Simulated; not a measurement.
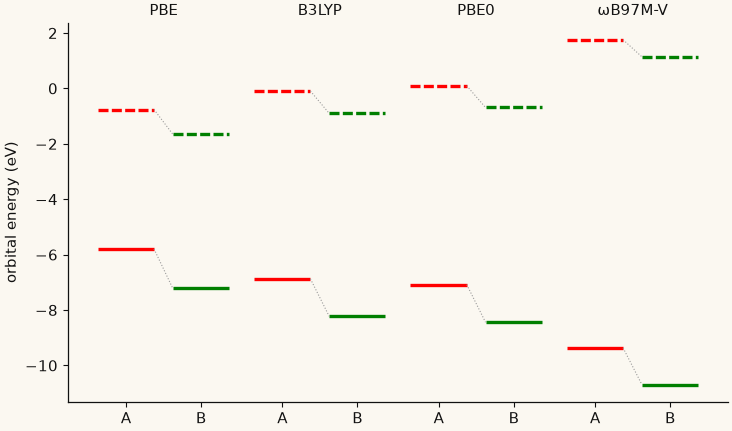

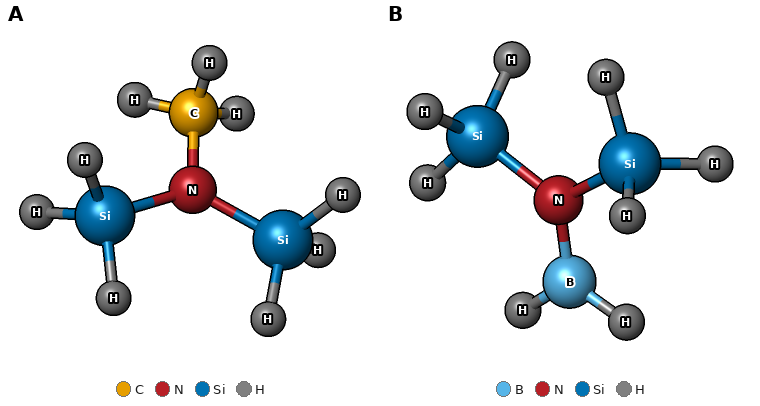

One change: A, CH₉NSi₂ (SMILES CN([SiH3])[SiH3]), becomes B, BSi₂NH₈ (SMILES BN([SiH3])[SiH3]). CH₃ on N is replaced by BH₂. HOMO (solid) and LUMO (dashed) computed in def2-TZVPP at PBE0-D4/def2-TZVP geometries, both minima by their frequencies, gas phase. Empty levels above zero depend strongly on the basis.

Question: What does the change do to HOMO and LUMO?

Answer: PBE: the HOMO falls by 1.42 eV, the LUMO falls by 0.89 eV, and the separation goes from 5.03 to 5.57 eV. B3LYP: the HOMO falls by 1.35 eV, the LUMO falls by 0.81 eV, and the separation goes from 6.78 to 7.32 eV. PBE0: the HOMO falls by 1.36 eV, the LUMO falls by 0.78 eV, and the separation goes from 7.18 to 7.75 eV. ωB97M-V: the HOMO falls by 1.32 eV, the LUMO falls by 0.61 eV, and the separation goes from 11.12 to 11.83 eV.

Question: Do the functionals agree on the effect?

Answer: They agree on the direction for both levels; the HOMO shift lies between −1.42 and −1.32 eV and the LUMO shift between −0.89 and −0.61 eV, while the separations themselves differ by up to 6.3 eV between functionals.
